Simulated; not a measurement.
# The pair BrH···ClH₃Si: a pair, distance and angle

A grid of calculations on the pair BrH···ClH₃Si, to see where the energy is lowest and how it rises around there.

Method: RKS PBE0-D4/def2-SVPD; program: unnamed code.

## 1. The system as given

7 atoms, charge 0, spin multiplicity 1.

Atoms are counted from 1 here; the program's logs count them from 0.

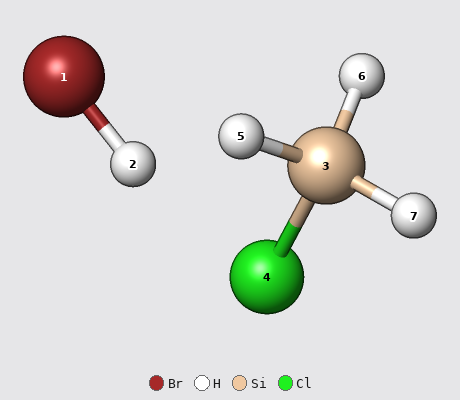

The starting geometry (bromine red, hydrogen white, silicon light orange, chlorine green); atoms are numbered from 1 in the order of the file.

Coordinates:

```xyz
7
BrClH4Si
Br    0.39750    0.44496   -2.99979
H    -0.51224   -0.07426   -1.99513
Si    0.15077   -0.01960    1.07696
Cl   -1.52854   -0.73507    0.00646
H     0.36115    1.40492    0.67572
H     1.31576   -0.87995    0.70588
H    -0.18430   -0.14100    2.52989
```

This geometry comes from a loose relaxation at PBE in a small basis, which is not shown.

## 2. Geometry optimisation

Input file input.yaml:

```yaml
crystal:
  periodic: [false, false, false]
  atoms:
    - { symbol: Br, position_ang: [0.397497, 0.444956, -2.999788] }
    - { symbol: H, position_ang: [-0.512242, -0.074265, -1.995125] }
    - { symbol: Si, position_ang: [0.150775, -0.019596, 1.076959] }
    - { symbol: Cl, position_ang: [-1.528537, -0.735067, 0.006458] }
    - { symbol: H, position_ang: [0.361151, 1.404918, 0.675719] }
    - { symbol: H, position_ang: [1.315756, -0.879947, 0.705885] }
    - { symbol: H, position_ang: [-0.1843, -0.140998, 2.529893] }
basis:
  gaussian: { orbitals: def2-SVPD }
hamiltonian:
  xc: pbe0
  dispersion: d4
output:
  forces: true
relax:
  f_tol: 0.003
  max_steps: 120
```

The run is started by

```console
$ dft run input.yaml --threads 1 --pin off --max-ram 2560MiB --backend cpu --events-out ev --progress --plain --runs-dir out
```

What it wrote, shortened:

```text
Warning: RAYON_NUM_THREADS=1 ignored (pool sized by the plan → 1); use --threads N
[...]
Functional definition: PBE0
[...]
1245 factors; integrals over basis functions are off by at most 4.8e-4 eV
[...]
mean field -90482.67802432 eV, -3325.1770860316 hartree, gradient 2.2e-5 eV, S^2 0.000000; 0 other end points of the search recorded, 0 dependent functions left out
[...]
reference -90482.67806803 eV, -3325.1770876381 hartree; 35, 35 occupied and 89, 89 virtual orbitals, 1245 factors
relax step   1: F+E_penalty+E_count = -90482.79876228 eV  Δ(F+E_penalty+E_count) = +0.000e0 eV  max|allowed force component| = 2.759e-1 eV/Å  Δτ_max = 0.0000 Å  (23 SCF iters, accepted)
[...]
relax step   4: F+E_penalty+E_count = -90482.80803089 eV  Δ(F+E_penalty+E_count) = -1.096e-4 eV  max|allowed force component| = 3.600e-3 eV/Å  Δτ_max = 0.0109 Å  (21 SCF iters, accepted)
[...]
relax step   7: F+E_penalty+E_count = -90482.80817279 eV  Δ(F+E_penalty+E_count) = -1.015e-4 eV  max|allowed force component| = 2.169e-2 eV/Å  Δτ_max = 0.0350 Å  (22 SCF iters, accepted)
[...]
relax step  10: F+E_penalty+E_count = -90482.80836453 eV  Δ(F+E_penalty+E_count) = -3.803e-5 eV  max|allowed force component| = 1.127e-2 eV/Å  Δτ_max = 0.0080 Å  (23 SCF iters, accepted)
[...]
relax step  12: F+E_penalty+E_count = -90482.80837549 eV  Δ(F+E_penalty+E_count) = -3.017e-6 eV  max|allowed force component| = 3.248e-3 eV/Å  Δτ_max = 0.0022 Å  (18 SCF iters, accepted)
[...]
relax step  13: F+E_penalty+E_count = -90482.80837698 eV  Δ(F+E_penalty+E_count) = -1.494e-6 eV  max|allowed force component| = 6.228e-4 eV/Å  Δτ_max = 0.0014 Å  (18 SCF iters, accepted)
1245 factors; integrals over basis functions are off by at most 4.7e-4 eV
mean field -90482.68824951 eV, -3325.1774618007 hartree, gradient 2.9e-5 eV, S^2 0.000000; 1 other end points of the search recorded, 0 dependent functions left out
[...]
reference -90482.68829363 eV, -3325.1774634219 hartree; 35, 35 occupied and 89, 89 virtual orbitals, 1245 factors
Total energy: -90482.80842110 eV, -3325.1818780250 hartree
Atom 0 at     0.445469     0.374333    -3.005016 Å, force     0.000111     0.000038    -0.000419 eV/Å
Atom 1 at    -0.504716    -0.095638    -2.039858 Å, force    -0.000112    -0.000089     0.000404 eV/Å
Atom 2 at     0.139392    -0.005042     1.084816 Å, force    -0.000507    -0.000179    -0.000353 eV/Å
Atom 3 at    -1.553396    -0.675869     0.041383 Å, force     0.000623     0.000275     0.000327 eV/Å
Atom 4 at     0.318858     1.432801     0.759975 Å, force    -0.000054     0.000286    -0.000003 eV/Å
Atom 5 at     1.293058    -0.821172     0.628618 Å, force     0.000150    -0.000191    -0.000108 eV/Å
Atom 6 at    -0.138566    -0.209412     2.530082 Å, force    -0.000211    -0.000138     0.000152 eV/Å
Dipole moment:     0.126917     0.029099     0.430170 e Å
```

Run time: 83 s. Hardware: 1 thread of Arm Neoverse V1, shared host; peak memory 0.3 GiB.

Relaxation path:

```csv
step,energy from step 1 (eV),largest force component (eV/Å)
1,0.0000,0.2759
2,-0.0085,0.0757
3,-0.0092,0.0285
4,-0.0093,0.0036
5,-0.0093,0.0014
6,-0.0093,0.0063
7,-0.0094,0.0217
8,-0.0095,0.0244
9,-0.0096,0.0233
10,-0.0096,0.0113
11,-0.0096,0.0056
12,-0.0096,0.0032
13,-0.0096,0.0006
```

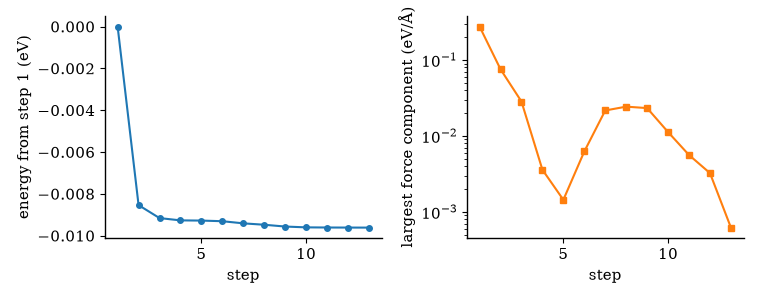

Energy and force, step by step.

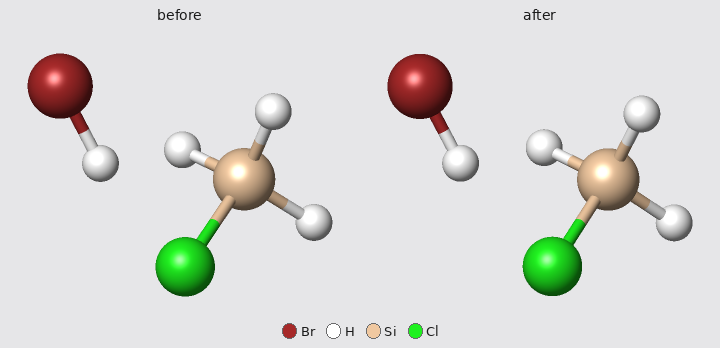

The geometry before (left) and after (right).

Bonds that changed most:

```csv
bond,before (Å),after (Å),change (Å)
Br1–H2,1.451,1.434,-0.018
Si3–Cl4,2.116,2.099,-0.017
Si3–H7,1.496,1.486,-0.010
Si3–H6,1.495,1.485,-0.010
Si3–H5,1.495,1.485,-0.010
```

## 3. The part SiH₃Cl alone

Input file input.yaml:

```yaml
crystal:
  periodic: [false, false, false]
  atoms:
    - { symbol: Si, position_ang: [0.139392, -0.005042, 1.084816] }
    - { symbol: Cl, position_ang: [-1.553396, -0.675869, 0.041383] }
    - { symbol: H, position_ang: [0.318858, 1.432801, 0.759975] }
    - { symbol: H, position_ang: [1.293058, -0.821172, 0.628618] }
    - { symbol: H, position_ang: [-0.138566, -0.209412, 2.530082] }
basis:
  gaussian: { orbitals: def2-SVPD }
hamiltonian:
  xc: pbe0
  dispersion: d4
output:
  forces: true
```

The run is started by

```console
$ dft run input.yaml --threads 1 --pin off --max-ram 2560MiB --backend cpu --events-out ev --progress --plain --runs-dir out
```

What it wrote, shortened:

```text
Warning: RAYON_NUM_THREADS=1 ignored (pool sized by the plan → 1); use --threads N
[...]
[... 1 set-up line as earlier in the session ...]
[...]
712 factors; integrals over basis functions are off by at most 9.1e-4 eV
[...]
mean field -20436.40231115 eV, -751.0239326438 hartree, gradient 2.7e-5 eV, S^2 0.000000; 0 other end points of the search recorded, 0 dependent functions left out
[...]
reference -20436.40234325 eV, -751.0239338234 hartree; 17, 17 occupied and 58, 58 virtual orbitals, 712 factors
Total energy: -20436.46448740 eV, -751.0262175790 hartree
Atom 0 at     0.139392    -0.005042     1.084816 Å, force    -0.329342    -0.133693    -0.149089 eV/Å
Atom 1 at    -1.553396    -0.675869     0.041383 Å, force     0.179730     0.072330     0.091764 eV/Å
Atom 2 at     0.318858     1.432801     0.759975 Å, force     0.044143     0.023197     0.016741 eV/Å
Atom 3 at     1.293058    -0.821172     0.628618 Å, force     0.047805     0.014661     0.016253 eV/Å
Atom 4 at    -0.138566    -0.209412     2.530082 Å, force     0.057664     0.023505     0.024331 eV/Å
Dipole moment:     0.288545     0.114492     0.175356 e Å
```

Wall time 1.6 s (1 thread of Arm Neoverse V1, shared host); peak memory 0.12 GiB.

## 4. The part HBr alone

Input file input.yaml:

```yaml
crystal:
  periodic: [false, false, false]
  atoms:
    - { symbol: Br, position_ang: [0.445469, 0.374333, -3.005016] }
    - { symbol: H, position_ang: [-0.504716, -0.095638, -2.039858] }
basis:
  gaussian: { orbitals: def2-SVPD }
hamiltonian:
  xc: pbe0
  dispersion: d4
output:
  forces: true
```

The run is started by

```console
$ dft run input.yaml --threads 1 --pin off --max-ram 2560MiB --backend cpu --events-out ev --progress --plain --runs-dir out
```

What it wrote, shortened:

```text
Warning: RAYON_NUM_THREADS=1 ignored (pool sized by the plan → 1); use --threads N
[...]
[... 1 set-up line as earlier in the session ...]
[...]
474 factors; integrals over basis functions are off by at most 1.3e-3 eV
[...]
mean field -70046.17844100 eV, -2574.1495787016 hartree, gradient 2.1e-5 eV, S^2 0.000000; 0 other end points of the search recorded, 0 dependent functions left out
[...]
reference -70046.17847452 eV, -2574.1495799337 hartree; 18, 18 occupied and 31, 31 virtual orbitals, 474 factors
Total energy: -70046.18399817 eV, -2574.1497829239 hartree
Atom 0 at     0.445469     0.374333    -3.005016 Å, force    -0.168813    -0.083497     0.171473 eV/Å
Atom 1 at    -0.504716    -0.095638    -2.039858 Å, force     0.168813     0.083497    -0.171473 eV/Å
Dipole moment:    -0.123545    -0.061107     0.125492 e Å
```

It took 0.76 s on 1 thread of Arm Neoverse V1, shared host; peak memory 0.082 GiB.

## 5. Setting up the map

- distance Cl4···Br1: 9 values from 3.185 to 4.585 Å
- turn of Br1, H2 about Cl4: 9 values from −120 to 120 °

Nothing else is relaxed (both partners rigid). Energies count from the two partners far apart, frozen as in the relaxed pair, each in its own basis (no counterpoise correction). Points are written as (first, second).

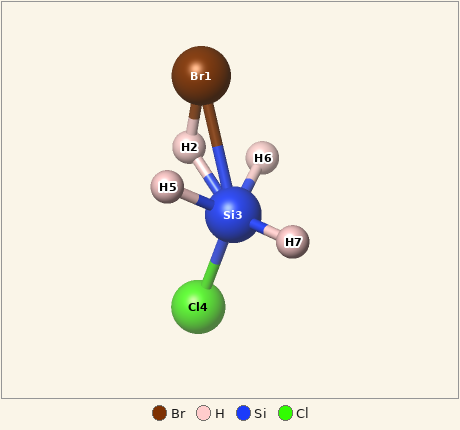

The geometry at (4.347 Å, −60°).

Below, 3 of the grid's runs; all are launched alike.

## 6. The run at (4.347 Å, −60°)

Input file input.yaml:

```yaml
crystal:
  periodic: [false, false, false]
  atoms:
    - { symbol: Br, position_ang: [2.420652, 1.017443, 0.527232] }
    - { symbol: H, position_ang: [1.157315, 0.496063, 0.094338] }
    - { symbol: Si, position_ang: [0.139392, -0.005042, 1.084816] }
    - { symbol: Cl, position_ang: [-1.553396, -0.675869, 0.041383] }
    - { symbol: H, position_ang: [0.318858, 1.432801, 0.759975] }
    - { symbol: H, position_ang: [1.293058, -0.821172, 0.628618] }
    - { symbol: H, position_ang: [-0.138566, -0.209412, 2.530082] }
basis:
  gaussian: { orbitals: def2-SVPD }
hamiltonian:
  xc: pbe0
  dispersion: d4
output:
  forces: true
```

The run is started by

```console
$ dft run input.yaml --threads 1 --pin off --max-ram 2560MiB --backend cpu --events-out ev --progress --plain --runs-dir out
```

What it wrote, shortened:

```text
Warning: RAYON_NUM_THREADS=1 ignored (pool sized by the plan → 1); use --threads N
[...]
[... 1 set-up line as earlier in the session ...]
[...]
1186 factors; integrals over basis functions are off by at most 1.3e-3 eV
[...]
mean field -90478.61161572 eV, -3325.0276482721 hartree, gradient 8.3e-5 eV, S^2 0.000000; 0 other end points of the search recorded, 0 dependent functions left out
[...]
reference -90478.61165711 eV, -3325.0276497930 hartree; 35, 35 occupied and 89, 89 virtual orbitals, 1186 factors
Total energy: -90478.74812612 eV, -3325.0326649367 hartree
Atom 0 at     2.420652     1.017443     0.527232 Å, force     5.783144     2.524962    -0.540597 eV/Å
Atom 1 at     1.157315     0.496063     0.094338 Å, force     3.040783     1.508028    -3.148710 eV/Å
Atom 2 at     0.139392    -0.005042     1.084816 Å, force    -4.857432    -2.293777     3.071913 eV/Å
Atom 3 at    -1.553396    -0.675869     0.041383 Å, force    -0.112086    -0.050769     0.022982 eV/Å
Atom 4 at     0.318858     1.432801     0.759975 Å, force    -2.414396    -0.031136     0.271434 eV/Å
Atom 5 at     1.293058    -0.821172     0.628618 Å, force    -1.650904    -1.740203     0.168431 eV/Å
Atom 6 at    -0.138566    -0.209412     2.530082 Å, force     0.210892     0.082895     0.154546 eV/Å
Dipole moment:     0.230007     0.089694     0.172441 e Å
```

Run time: 6.6 s. Hardware: 1 thread of Arm Neoverse V1, shared host; peak memory 0.28 GiB.

On the map this point reads 3.90 eV.

## 7. Grid point (3.386 Å, 60°)

Edit input.yaml of step 6 so:

```diff
@@ -3,4 +3,4 @@
   atoms:
-    - { symbol: Br, position_ang: [2.420652, 1.017443, 0.527232] }
-    - { symbol: H, position_ang: [1.157315, 0.496063, 0.094338] }
+    - { symbol: Br, position_ang: [-2.86402, -1.057067, -3.057318] }
+    - { symbol: H, position_ang: [-2.550913, -1.005555, -1.65926] }
     - { symbol: Si, position_ang: [0.139392, -0.005042, 1.084816] }
```

The run is started by

```console
$ dft run input.yaml --threads 1 --pin off --max-ram 2560MiB --backend cpu --events-out ev --progress --plain --runs-dir out
```

What it wrote, shortened:

```text
Warning: RAYON_NUM_THREADS=1 ignored (pool sized by the plan → 1); use --threads N
[...]
[... 1 set-up line as earlier in the session ...]
[...]
1184 factors; integrals over basis functions are off by at most 1.2e-3 eV
[...]
mean field -90482.47519309 eV, -3325.1696321215 hartree, gradient 3.5e-5 eV, S^2 0.000000; 0 other end points of the search recorded, 0 dependent functions left out
[...]
reference -90482.47523678 eV, -3325.1696337271 hartree; 35, 35 occupied and 89, 89 virtual orbitals, 1184 factors
Total energy: -90482.58123286 eV, -3325.1735290114 hartree
Atom 0 at    -2.864020    -1.057067    -3.057318 Å, force    -0.196808    -0.069051    -0.269148 eV/Å
Atom 1 at    -2.550913    -1.005555    -1.659260 Å, force    -0.069618    -0.003376    -0.444451 eV/Å
Atom 2 at     0.139392    -0.005042     1.084816 Å, force     0.028732     0.012625    -0.001712 eV/Å
Atom 3 at    -1.553396    -0.675869     0.041383 Å, force     0.245473     0.061814     0.738134 eV/Å
Atom 4 at     0.318858     1.432801     0.759975 Å, force    -0.002434    -0.002485    -0.005698 eV/Å
Atom 5 at     1.293058    -0.821172     0.628618 Å, force    -0.003780     0.000475    -0.005551 eV/Å
Atom 6 at    -0.138566    -0.209412     2.530082 Å, force    -0.001566    -0.000001    -0.011574 eV/Å
Dipole moment:     0.482605     0.175121     0.564947 e Å
```

Wall time 5.6 s (1 thread of Arm Neoverse V1, shared host); peak memory 0.27 GiB.

That is 0.07 eV from the zero.

## 8. Point (3.716 Å, 0°)

Edit input.yaml of step 7 so:

```diff
@@ -3,4 +3,4 @@
   atoms:
-    - { symbol: Br, position_ang: [-2.86402, -1.057067, -3.057318] }
-    - { symbol: H, position_ang: [-2.550913, -1.005555, -1.65926] }
+    - { symbol: Br, position_ang: [0.40543, 0.353297, -2.943994] }
+    - { symbol: H, position_ang: [-0.544755, -0.116674, -1.978836] }
     - { symbol: Si, position_ang: [0.139392, -0.005042, 1.084816] }
```

The run is started by

```console
$ dft run input.yaml --threads 1 --pin off --max-ram 2560MiB --backend cpu --events-out ev --progress --plain --runs-dir out
```

What it wrote, shortened:

```text
Warning: RAYON_NUM_THREADS=1 ignored (pool sized by the plan → 1); use --threads N
[...]
[... 1 set-up line as earlier in the session ...]
[...]
1186 factors; integrals over basis functions are off by at most 9.0e-4 eV
[...]
mean field -90482.68398469 eV, -3325.1773050714 hartree, gradient 3.1e-5 eV, S^2 0.000000; 0 other end points of the search recorded, 0 dependent functions left out
[...]
reference -90482.68402851 eV, -3325.1773066817 hartree; 35, 35 occupied and 89, 89 virtual orbitals, 1186 factors
Total energy: -90482.80637088 eV, -3325.1818026810 hartree
Atom 0 at     0.405430     0.353297    -2.943994 Å, force     0.039532     0.020239    -0.052241 eV/Å
Atom 1 at    -0.544755    -0.116674    -1.978836 Å, force    -0.012422    -0.005651     0.004169 eV/Å
Atom 2 at     0.139392    -0.005042     1.084816 Å, force     0.030640     0.012655     0.010709 eV/Å
Atom 3 at    -1.553396    -0.675869     0.041383 Å, force    -0.043044    -0.020975     0.038936 eV/Å
Atom 4 at     0.318858     1.432801     0.759975 Å, force    -0.004145    -0.002064     0.000198 eV/Å
Atom 5 at     1.293058    -0.821172     0.628618 Å, force    -0.004348    -0.001584     0.000129 eV/Å
Atom 6 at    -0.138566    -0.209412     2.530082 Å, force    -0.006214    -0.002621    -0.001901 eV/Å
Dipole moment:     0.121927     0.026114     0.443829 e Å
```

Wall time 5.7 s (1 thread of Arm Neoverse V1, shared host); peak memory 0.28 GiB.

That is −0.16 eV from the zero.

## 9. The map

62 points were computed, and 19 have no value (skipped by design, atoms too close, or no result). Energies in eV, from the two partners far apart, frozen as in the relaxed pair, each in its own basis (no counterpoise correction):

| turn of Br1, H2 about Cl4 (°) ↓, distance Cl4···Br1 (Å) → | 3.185 | 3.261 | 3.386 | 3.540 | 3.716 | 3.910 | 4.121 | 4.347 | 4.585 |
| --- | --- | --- | --- | --- | --- | --- | --- | --- | --- |
| 120 | 0.23 | 0.14 | 0.03 | −0.04 | −0.08 | −0.09 | −0.09 | −0.08 | −0.06 |
| 90 | 0.29 | 0.19 | 0.07 | −0.01 | −0.06 | −0.07 | −0.07 | −0.07 | −0.06 |
| 60 | 0.30 | 0.19 | 0.07 | −0.02 | −0.07 | −0.08 | −0.08 | −0.07 | −0.06 |
| 30 | 0.22 | 0.12 | 0.00 | −0.08 | −0.11 | −0.12 | −0.11 | −0.09 | −0.08 |
| 0 | 0.14 | 0.04 | −0.06 | −0.13 | −0.16 | −0.16 | −0.14 | −0.11 | −0.09 |
| −30 | 1.79 | 1.51 | 1.15 | 0.80 | 0.52 | 0.30 | 0.15 | 0.05 | 0.00 |
| −60 | – | – | 21.22 | 17.08 | 13.70 | 9.82 | 6.47 | 3.90 | 2.15 |
| −90 | – | – | – | – | – | – | – | – | 7.15 |
| −120 | – | – | – | – | – | – | – | – | – |

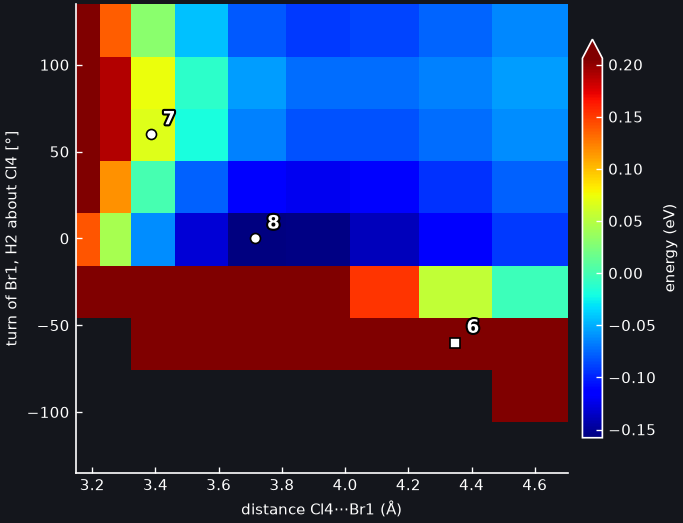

The map; numbers mark the steps of this session that print a point's run. The picture shows one coloured cell a grid point, one colour for all values above the top of the scale, blanks where no value was computed.

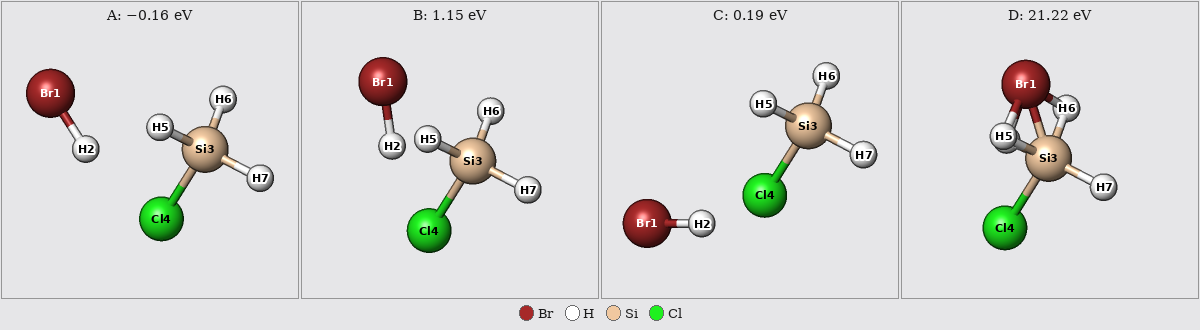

Structures on the grid, at one scale: A at (3.716 Å, 0°); B at (3.386 Å, −30°); C at (3.261 Å, 60°); D at (3.386 Å, −60°).

The largest force on an atom (eV/Å) at each point:

| turn of Br1, H2 about Cl4 (°) ↓, distance Cl4···Br1 (Å) → | 3.185 | 3.261 | 3.386 | 3.540 | 3.716 | 3.910 | 4.121 | 4.347 | 4.585 |
| --- | --- | --- | --- | --- | --- | --- | --- | --- | --- |
| 120 | 1.4 | 1.1 | 0.7 | 0.4 | 0.2 | 0.2 | 0.2 | 0.2 | 0.3 |
| 90 | 1.4 | 1.1 | 0.7 | 0.4 | 0.3 | 0.2 | 0.2 | 0.2 | 0.3 |
| 60 | 1.6 | 1.2 | 0.8 | 0.5 | 0.2 | 0.2 | 0.2 | 0.2 | 0.2 |
| 30 | 1.7 | 1.3 | 0.8 | 0.4 | 0.2 | 0.1 | 0.2 | 0.2 | 0.2 |
| 0 | 1.5 | 1.1 | 0.7 | 0.3 | 0.1 | 0.1 | 0.2 | 0.2 | 0.2 |
| −30 | 4.9 | 4.2 | 3.3 | 2.3 | 1.5 | 0.9 | 0.6 | 0.5 | 0.4 |
| −60 | – | – | 42.2 | 29.0 | 21.0 | 14.7 | 9.9 | 6.3 | 3.8 |
| −90 | – | – | – | – | – | – | – | – | 21.9 |
| −120 | – | – | – | – | – | – | – | – | – |

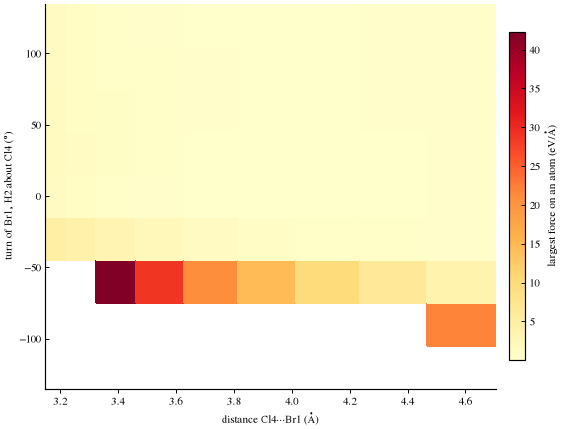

The largest force on an atom over the grid. Drawn: one coloured cell a grid point, blanks where no value was computed.

The dipole moment (D) at each point:

```csv
"turn of Br1, H2 about Cl4 (°) ↓, distance Cl4···Br1 (Å) →",3.185,3.261,3.386,3.540,3.716,3.910,4.121,4.347,4.585
120,4.25,4.09,3.86,3.63,3.42,3.25,3.11,3.00,2.92
90,4.07,3.93,3.73,3.53,3.35,3.20,3.07,2.98,2.90
60,4.03,3.88,3.67,3.45,3.25,3.08,2.94,2.83,2.75
30,3.81,3.64,3.40,3.16,2.94,2.76,2.61,2.50,2.41
0,2.88,2.75,2.56,2.37,2.21,2.09,1.99,1.91,1.86
−30,0.84,0.90,0.99,1.09,1.17,1.24,1.29,1.31,1.32
−60,–,–,1.93,1.98,2.57,2.53,2.01,1.45,1.06
−90,–,–,–,–,–,–,–,–,2.17
−120,–,–,–,–,–,–,–,–,–
```

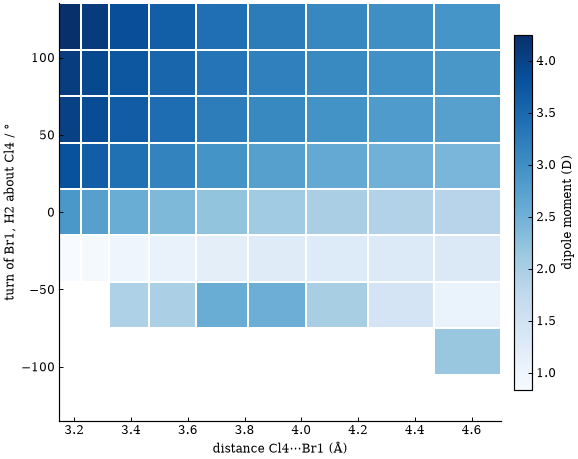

The dipole moment over the grid. The picture shows one coloured cell a grid point, blanks where no value was computed.

## 10. What came out

| quantity | value |
| --- | --- |
| lowest point | (3.716 Å, 0°), −0.16 eV |
| highest computed point (blank points may lie higher) | (3.386 Å, −60°), 21.38 eV above the lowest |
| largest force on an atom (eV/Å) | 0.1 at (3.716 Å, 0°) to 42.2 at (3.386 Å, −60°); 0.1 at the lowest point |
| dipole moment (D) | 0.84 at (3.185 Å, −30°) to 4.25 at (3.185 Å, 120°); 2.21 at the lowest point |
| time for the whole task | 8 min on 1 thread, shared host |

**Reading.** The lowest computed point is at (3.716 Å, 0°), −0.16 eV from the two partners far apart, frozen as in the relaxed pair, each in its own basis (no counterpoise correction). The grid is coarse, so the true minimum lies between grid points and may sit elsewhere than the lowest one. The highest computed point, (3.386 Å, −60°), lies 21.38 eV above the lowest. Between some neighbouring points the energy changes steeply; a change of electronic state there was not ruled out. Without a counterpoise correction the wells come out somewhat too deep.
